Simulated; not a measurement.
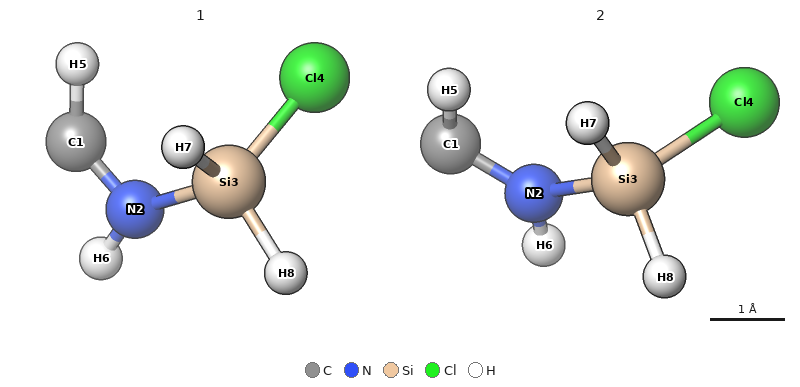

Two geometries of CH$_{4}$ClNSi, drawn at one scale. One is the start of a relaxation, the other its converged end. A ball-and-stick model, seen from a free direction.

Theory: RHF/def2-SVP. (no spin polarisation; force threshold 0.02 eV/Å; at most 50 steps)

Which of the two is the end point?

Structure 2 is the relaxed one. The run was meant to prepare an end point of a later path (hydrogen shift) calculation, from a guessed geometry; whether the relaxed structure still is that end point isn't judged here. H5 moves most after the best rigid fit: 0.66 Å. By element the largest moves are H 0.66 Å, Cl 0.55 Å, C 0.35 Å, N 0.23 Å, Si 0.04 Å. Among the contacts that change: Si3–Cl4 1.954 → 2.066 Å, C1–N2 1.239 → 1.326 Å, Si3–H7 1.516 → 1.466 Å, N2–H6 1.040 → 1.008 Å. Among the angles between lasting bonds that change: Si3–N2–H6 150.0° → 117.0°, N2–C1–H5 129.2° → 107.1°, C1–N2–H6 95.5° → 114.1°. Among other motions, groups turn about N2–Si3 by about 35°. The energy falls by 1.645 eV in 14 geometry steps. Largest force component: 6.9 eV/Å at the start, 0.018 eV/Å at the end.

The run behind this (8 atoms in its input) took 29 s of wall time on one thread (processor not recorded). The command was `dft run input.yaml --threads 1 --pin off --max-ram 2048MiB --backend cpu --events-out ev --progress --plain --runs-dir out`. The program was a development build.
